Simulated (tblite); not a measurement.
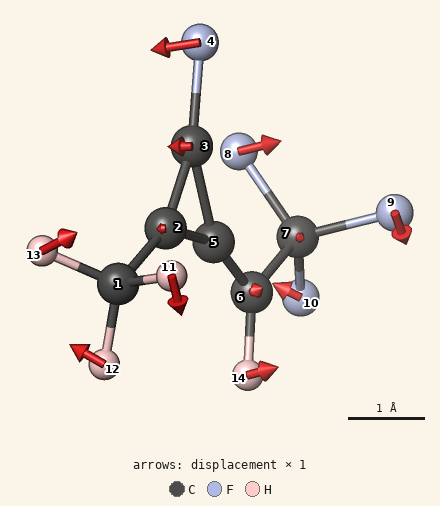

A relaxation of C6H4F4. The starting structure is drawn; red arrows show the displacements, at their true length. The two geometries are superimposed by the best rigid fit.

A ball-and-stick model, seen from a free direction.

These are results of tblite, GFN2-xTB geometry optimisation, gas phase, not measurements. 

What happened in the run?

The energy falls by 59.7 kJ/mol in 91 geometry steps. The largest moves after the best rigid fit, 0.70 Å, are those of F4 and H13. Largest moves by element: F 0.70 Å, H 0.70 Å, C 0.35 Å. Some distances before and after: C3–F4 1.383 → 1.308 Å, C7–F8 1.396 → 1.340 Å, C1–C2 1.516 → 1.462 Å, C7–F10 1.390 → 1.350 Å. Bond angles that change, for instance: C7–C6–H14 122.3° → 115.0°, C6–C7–F9 106.2° → 112.4°, F8–C7–F9 112.3° → 106.3°. Among other motions, torsion angles change about C1–C2 by about 50°, C6–C7 by about 35°. Cost: 0.55 s on 1 thread of Arm Neoverse V1, on a shared host.
